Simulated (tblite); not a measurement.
**Run report: C7H8FNSi, geometry relaxation**

C7H8FNSi, computed with GFN2-xTB geometry optimisation, gas phase (tblite 0.8.0).

It belongs to a series of runs on one base structure; here: H on Si replaced by ethynyl.

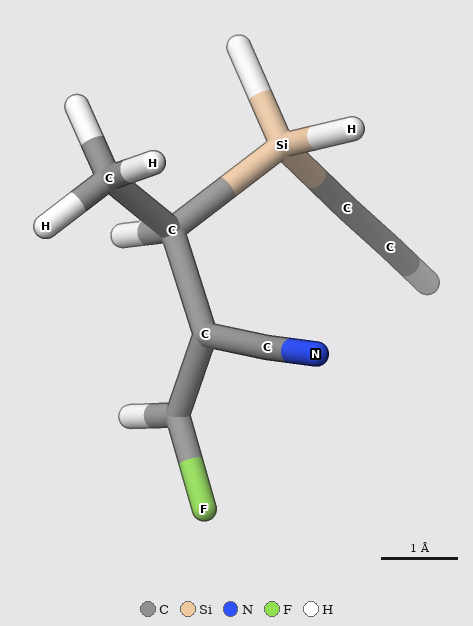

Figure 1. The input geometry (stick view, seen at a tilt).

### Summary

- outcome: converged
- total energy: −770.2378 eV
- hardware: 1 CPU thread, shared host
- peak memory: 0.18 GiB

### The input
```
{"job": {"kind": "relax", "xc": "GFN2-xTB", "basis": "xTB"}, "charge": 0, "multiplicity": 1}
C      2.920700     1.608200    -1.370500
C      2.363700     0.946700    -0.543200
Si     1.524000    -0.111600     0.769800
C     -0.397200     0.123000     0.643300
C     -1.152400    -0.622800     1.777700
C     -0.962200    -0.242200    -0.723500
C     -0.937300    -1.595500    -1.174800
N     -0.897600    -2.706500    -1.491900
C     -1.484200     0.693900    -1.512900
F     -2.005700     0.414300    -2.722200
H      3.397700     2.197300    -2.114800
H      1.848000    -1.544300     0.589600
H      1.945100     0.314600     2.132400
H     -0.547900     1.188700     0.823800
H     -0.987200    -1.695400     1.739100
H     -0.831200    -0.269500     2.770000
H     -2.229200    -0.440700     1.698600
H     -1.575900     1.748100    -1.301800
```

The first line tells a small driver script what to run in tblite; the rest is the geometry in Å.

Run as:
```bash
OMP_NUM_THREADS=1 python <driver script> task.json out
```

### What the program printed
```
step      E/eV     max force
  0    -770.09770    1.420
  1    -770.06844    3.350
  2    -770.13944    0.725
  3    -770.14471    1.536
  4    -770.16818    0.472
  5    -770.18262    0.494
  6    -770.19017    0.345
  7    -770.19539    0.193
  8    -770.19984    0.321
  9    -770.20345    0.262
 10    -770.20618    0.131
 11    -770.20804    0.115
 12    -770.20968    0.171
 13    -770.21126    0.165
 14    -770.21272    0.100
 15    -770.21399    0.103
 16    -770.21523    0.109
 17    -770.21653    0.099
 18    -770.21776    0.075
 19    -770.21886    0.072
 20    -770.21997    0.086
 21    -770.22126    0.116
 22    -770.22265    0.112
 23    -770.22386    0.098
 24    -770.22470    0.077
 25    -770.22527    0.066
 26    -770.22572    0.058
 27    -770.22608    0.041
 28    -770.22634    0.033
 29    -770.22653    0.028
 30    -770.22670    0.028
 31    -770.22687    0.030
 32    -770.22704    0.038
 33    -770.22724    0.043
 34    -770.22751    0.047
 35    -770.22785    0.054
 36    -770.22824    0.048
 37    -770.22864    0.047
 38    -770.22899    0.037
 39    -770.22926    0.042
 40    -770.22948    0.038
 41    -770.22969    0.045
 42    -770.22992    0.048
 43    -770.23014    0.035
 44    -770.23031    0.037
 45    -770.23044    0.036
 46    -770.23059    0.037
 47    -770.23082    0.048
 48    -770.23110    0.043
 49    -770.23134    0.038
 50    -770.23153    0.031
 51    -770.23170    0.035
 52    -770.23191    0.041
 53    -770.23217    0.048
 54    -770.23245    0.057
 55    -770.23279    0.052
 56    -770.23322    0.054
 57    -770.23373    0.060
 58    -770.23412    0.040
 59    -770.23429    0.026
 60    -770.23435    0.023
 61    -770.23443    0.026
 62    -770.23456    0.040
 63    -770.23474    0.042
 64    -770.23492    0.034
 65    -770.23508    0.032
 66    -770.23524    0.033
 67    -770.23545    0.042
 68    -770.23569    0.041
 69    -770.23590    0.027
 70    -770.23602    0.024
 71    -770.23611    0.023
 72    -770.23620    0.024
 73    -770.23632    0.029
 74    -770.23643    0.018
 75    -770.23650    0.023
 76    -770.23654    0.017
 77    -770.23657    0.019
 78    -770.23663    0.025
 79    -770.23670    0.027
 80    -770.23677    0.024
 81    -770.23681    0.012
 82    -770.23684    0.012
 83    -770.23688    0.020
 84    -770.23694    0.031
 85    -770.23702    0.030
 86    -770.23711    0.024
 87    -770.23718    0.021
 88    -770.23726    0.026
 89    -770.23733    0.031
 90    -770.23738    0.021
 91    -770.23741    0.014
 92    -770.23744    0.016
 93    -770.23747    0.022
 94    -770.23751    0.024
 95    -770.23754    0.020
 96    -770.23758    0.022
 97    -770.23763    0.035
 98    -770.23771    0.047
 99    -770.23779    0.040
100    -770.23783    0.018
101    -770.23784    0.009
```

### Trajectory as extended XYZ (Å, eV, eV/Å), 6 of the 102 frames kept, from step=0 to step=101
```
18
Properties=species:S:1:pos:R:3:forces:R:3 step=0 energy=-770.09770
C     2.9207    1.6082   -1.3705    0.3720   0.5080  -0.6510
C     2.3637    0.9467   -0.5432   -0.6910  -0.7650   0.9760
Si    1.5240   -0.1116    0.7698    0.2940  -0.1190  -0.1910
C    -0.3972    0.1230    0.6433   -0.0880  -0.4810   0.1470
C    -1.1524   -0.6228    1.7777    0.1540   0.2970  -0.1130
C    -0.9622   -0.2422   -0.7235    0.2630  -0.0330   0.5090
C    -0.9373   -1.5955   -1.1748    0.1840  -0.7960   0.1610
N    -0.8976   -2.7065   -1.4919   -0.0660   1.2770   0.3200
C    -1.4842    0.6939   -1.5129   -0.2820   0.0160  -0.4080
F    -2.0057    0.4143   -2.7222    0.1320  -0.0210   0.1230
H     3.3977    2.1973   -2.1148   -0.1400  -0.1990   0.2540
H     1.8480   -1.5443    0.5896   -0.0420   0.2820  -0.0720
H     1.9451    0.3146    2.1324   -0.1260   0.0130  -0.3660
H    -0.5479    1.1887    0.8238   -0.2720   0.1250  -0.2690
H    -0.9872   -1.6954    1.7391    0.0390  -0.0400  -0.1080
H    -0.8312   -0.2695    2.7700   -0.0080  -0.0540  -0.4570
H    -2.2292   -0.4407    1.6986    0.1770  -0.0250  -0.0310
H    -1.5759    1.7481   -1.3018    0.1020   0.0150   0.1750
18
Properties=species:S:1:pos:R:3:forces:R:3 step=20 energy=-770.21997
C     2.8603    1.5745   -1.3488   -0.0220  -0.0130   0.0180
C     2.2900    0.8980   -0.5337    0.0460   0.0400  -0.0060
Si    1.4961   -0.1473    0.7668    0.0340   0.0210  -0.0360
C    -0.4026    0.1575    0.6500    0.0700   0.0300  -0.0180
C    -1.1318   -0.6214    1.7449    0.0020   0.0330  -0.0320
C    -0.9372   -0.2057   -0.7014   -0.0500   0.0090   0.0370
C    -0.8879   -1.5678   -1.0787   -0.0100  -0.0490  -0.0480
N    -0.8547   -2.6749   -1.3751    0.0250   0.0580   0.0590
C    -1.4744    0.7028   -1.5179    0.0310   0.0020   0.0180
F    -1.9581    0.4119   -2.7317    0.0370  -0.0120   0.0220
H     3.3532    2.1671   -2.0660   -0.0280  -0.0110  -0.0080
H     1.8020   -1.5552    0.5190   -0.0140  -0.0130   0.0220
H     1.9169    0.3222    2.0938    0.0000  -0.0410  -0.0360
H    -0.5795    1.2287    0.7917   -0.0650  -0.0020   0.0300
H    -0.9435   -1.6885    1.6409   -0.0520   0.0070   0.0330
H    -0.7947   -0.2997    2.7282    0.0400  -0.0310  -0.0160
H    -2.2057   -0.4505    1.6893   -0.0450  -0.0360  -0.0160
H    -1.5571    1.7546   -1.2829    0.0020   0.0070  -0.0210
18
Properties=species:S:1:pos:R:3:forces:R:3 step=40 energy=-770.22948
C     2.8170    1.5797   -1.3714   -0.0140   0.0060  -0.0100
C     2.2790    0.9096   -0.5304   -0.0150   0.0130  -0.0090
Si    1.4881   -0.1469    0.7618   -0.0070  -0.0040  -0.0080
C    -0.4130    0.1735    0.6744   -0.0100  -0.0080  -0.0230
C    -1.1476   -0.6300    1.7494    0.0120  -0.0020  -0.0180
C    -0.9317   -0.1833   -0.6851   -0.0160  -0.0140   0.0050
C    -0.8717   -1.5516   -1.0409    0.0060   0.0100  -0.0120
N    -0.8054   -2.6666   -1.2977   -0.0120   0.0010   0.0060
C    -1.4288    0.7173   -1.5341    0.0210   0.0040   0.0140
F    -1.8758    0.4021   -2.7570    0.0270   0.0010   0.0270
H     3.2823    2.1678   -2.1097    0.0010   0.0070  -0.0060
H     1.7589   -1.5553    0.4782    0.0000  -0.0140   0.0150
H     1.9516    0.2717    2.0875   -0.0120  -0.0020   0.0180
H    -0.6081    1.2388    0.8359    0.0090  -0.0080  -0.0040
H    -0.9903   -1.6978    1.6087    0.0040  -0.0030  -0.0040
H    -0.7857   -0.3583    2.7391   -0.0190   0.0090  -0.0150
H    -2.2206   -0.4403    1.7091    0.0210   0.0140   0.0180
H    -1.5071    1.7758   -1.3294    0.0060  -0.0070   0.0040
18
Properties=species:S:1:pos:R:3:forces:R:3 step=61 energy=-770.23443
C     2.7035    1.5971   -1.4050   -0.0050   0.0050  -0.0090
C     2.2249    0.9161   -0.5372   -0.0050   0.0000   0.0090
Si    1.4861   -0.1569    0.7726   -0.0080  -0.0100   0.0160
C    -0.4168    0.1557    0.6885    0.0120  -0.0010   0.0230
C    -1.1589   -0.6358    1.7646    0.0020  -0.0020  -0.0010
C    -0.9101   -0.1952   -0.6798    0.0000   0.0090   0.0120
C    -0.8834   -1.5642   -1.0328    0.0020  -0.0060  -0.0040
N    -0.8478   -2.6824   -1.2823   -0.0110   0.0050   0.0020
C    -1.3233    0.7289   -1.5477    0.0020  -0.0010  -0.0040
F    -1.7099    0.4411   -2.7964   -0.0160  -0.0080  -0.0100
H     3.1217    2.1937   -2.1643    0.0040   0.0090  -0.0050
H     1.7762   -1.5609    0.4851   -0.0070  -0.0070   0.0100
H     1.9452    0.2571    2.1020    0.0010   0.0090  -0.0090
H    -0.6055    1.2230    0.8450    0.0070  -0.0050   0.0020
H    -1.0447   -1.7068    1.6071    0.0050   0.0090   0.0000
H    -0.7689   -0.3890    2.7502   -0.0070  -0.0060  -0.0100
H    -2.2237   -0.4021    1.7530    0.0100  -0.0120  -0.0130
H    -1.3734    1.7869   -1.3343    0.0140   0.0110  -0.0110
18
Properties=species:S:1:pos:R:3:forces:R:3 step=81 energy=-770.23681
C     2.6385    1.6070   -1.4196    0.0040   0.0020   0.0070
C     2.2059    0.9066   -0.5428   -0.0020   0.0060   0.0030
Si    1.4949   -0.1613    0.7874   -0.0040   0.0040   0.0000
C    -0.4076    0.1514    0.6981    0.0060  -0.0030  -0.0010
C    -1.1576   -0.6497    1.7606    0.0050  -0.0010  -0.0010
C    -0.8953   -0.1900   -0.6747   -0.0030   0.0030  -0.0030
C    -0.9175   -1.5613   -1.0200    0.0000  -0.0090  -0.0060
N    -0.9214   -2.6798   -1.2703   -0.0060   0.0040   0.0090
C    -1.2625    0.7384   -1.5589   -0.0060   0.0040  -0.0040
F    -1.6571    0.4464   -2.8045    0.0050  -0.0050  -0.0080
H     3.0248    2.2206   -2.1826    0.0010  -0.0090  -0.0040
H     1.7844   -1.5717    0.5313   -0.0030   0.0050  -0.0080
H     1.9624    0.2797    2.1049   -0.0020   0.0050  -0.0040
H    -0.5947    1.2180    0.8603    0.0040  -0.0060   0.0070
H    -1.0295   -1.7184    1.6000   -0.0030  -0.0010   0.0060
H    -0.7854   -0.4038    2.7528   -0.0020   0.0030  -0.0010
H    -2.2243   -0.4273    1.7321    0.0040  -0.0090  -0.0020
H    -1.2668    1.8013   -1.3658    0.0030   0.0070   0.0090
18
Properties=species:S:1:pos:R:3:forces:R:3 step=101 energy=-770.23784
C     2.6271    1.6111   -1.4323   -0.0020   0.0040   0.0010
C     2.1931    0.9259   -0.5443    0.0000  -0.0020  -0.0010
Si    1.4918   -0.1451    0.7883   -0.0010  -0.0010   0.0010
C    -0.4137    0.1460    0.7047   -0.0010   0.0000  -0.0020
C    -1.1542   -0.6697    1.7623   -0.0030   0.0010  -0.0020
C    -0.8972   -0.1888   -0.6714    0.0020   0.0000  -0.0020
C    -0.9548   -1.5612   -1.0082    0.0030  -0.0010   0.0020
N    -0.9893   -2.6819   -1.2455   -0.0040   0.0000  -0.0030
C    -1.2259    0.7467   -1.5634    0.0000   0.0010  -0.0020
F    -1.6105    0.4626   -2.8140    0.0020  -0.0030  -0.0010
H     3.0107    2.2127   -2.2060    0.0040   0.0000   0.0000
H     1.7946   -1.5509    0.5223   -0.0030  -0.0010   0.0020
H     1.9568    0.2992    2.1051    0.0020   0.0020   0.0000
H    -0.6106    1.2093    0.8757   -0.0020  -0.0010   0.0030
H    -0.9919   -1.7357    1.6152    0.0030   0.0010   0.0020
H    -0.8072   -0.4022    2.7581    0.0040  -0.0020  -0.0040
H    -2.2266   -0.4817    1.7134   -0.0050  -0.0010   0.0080
H    -1.2008    1.8097   -1.3718   -0.0010   0.0020   0.0010
```

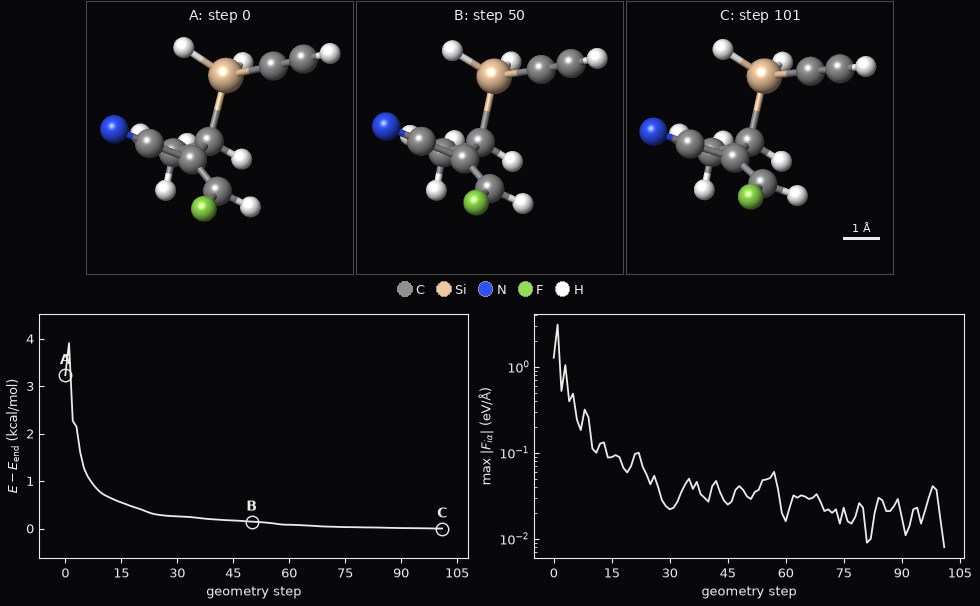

Figure 2. Frames of the relaxation (ball-and-stick view, seen at a tilt) above the curves, on which the letters mark them (steps are counted from 0).

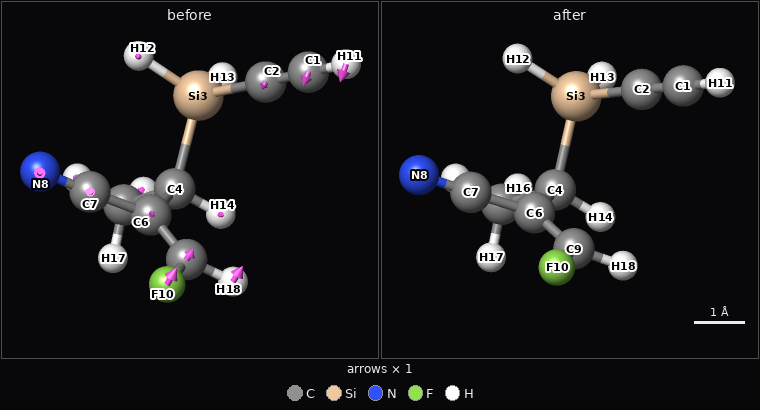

Figure 3. Before (left) and after (right) the relaxation, at one scale (ball-and-stick view, seen at a tilt). The pink arrows give the displacements, at true length. F10 moves most after the best rigid fit: 0.41 Å. Largest moves by element: F 0.41 Å, H 0.40 Å, C 0.30 Å, N 0.26 Å, Si 0.05 Å. Distances before and after: C2–Si3 1.884 → 1.848 Å, C4–C6 1.523 → 1.497 Å, C4–C5 1.554 → 1.527 Å, Si3–H13 1.489 → 1.465 Å. Among the angles that change: Si3–C4–C6 113.4° → 109.0°, Si3–C4–H14 104.1° → 108.5°, C2–Si3–C4 109.2° → 104.8°. The energy falls by 3.23 kcal/mol in 101 geometry steps. The largest force component goes from 1.3 to 0.008 eV/Å. (Atoms are counted from 1 in the order of the input.)

Time and hardware: the GFN2-xTB geometry optimisation behind this (18 atoms in its input) took 0.5 s on one thread of AMD EPYC 9R45. The machine was shared, so the time is rough.
